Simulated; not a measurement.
# YCl₃ bilayer: how its atoms lie

YCl₃ bilayer; a = 6.874 Å in the plane. Cell and atoms were relaxed with r²SCAN with D4 dispersion.

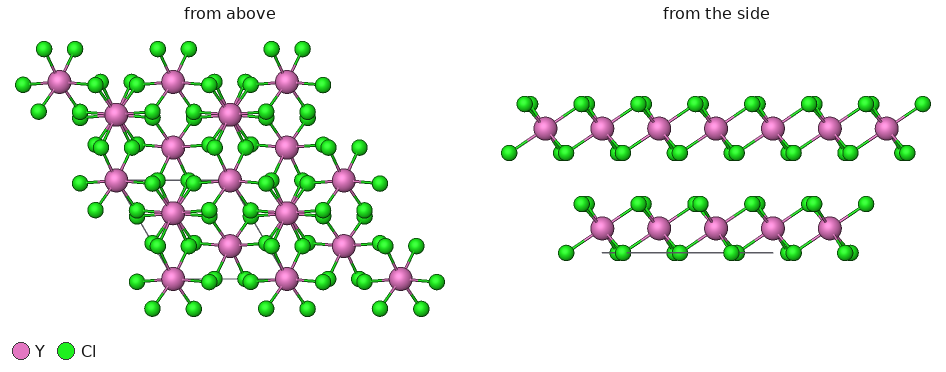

Two layers lie on one another. The gap between them, from the highest nuclei of one to the lowest of the next, measures 3.08 Å, and no bonds cross it. The closest atoms on its two sides are 3.79 Å apart. Each Y has six Cl neighbours, 2.64–2.65 Å away, at the corners of a distorted octahedron. Seen from above, the upper and lower neighbours of Y show at different places, turned by about 60°, which tells the octahedron from a prism.

Run time: 16 min on 4 threads of Arm Neoverse N1, shared host (cell relaxation, r2SCAN-D4, YCl3, 16 atoms, k-mesh 6×6×1, cutoff 500 eV).
